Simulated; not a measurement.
# Which axis? Three views of CsPbBr₃

CsPbBr₃ in the tetragonal space group P4/mbm; a = 8.110 Å and c = 5.960 Å. This is the relaxed structure, by PBEsol.

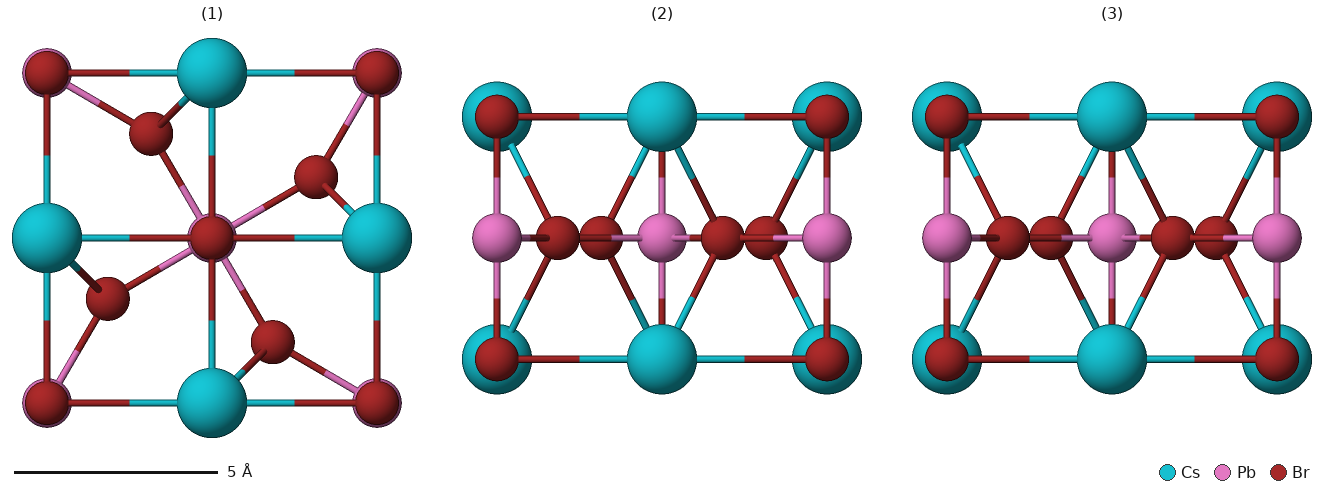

**Which panel looks down c?** Panel (1). Down c the outline of a tetragonal cell is a square, 8.11 Å on a side. The other two show rectangles of 8.11 by 5.96 Å.

Atoms that lie behind one another merge in such a view: the 27 balls drawn show at 13 places down a, 13 places down b and 13 places down c.

This arrangement was built for the calculation; it isn't taken from a measured crystal.

Run time: 23 s on 8 threads of Arm Neoverse V2, shared host (cell relaxation, PBEsol, CsPbBr3, 10 atoms, k-mesh 6×6×6, cutoff 420 eV).
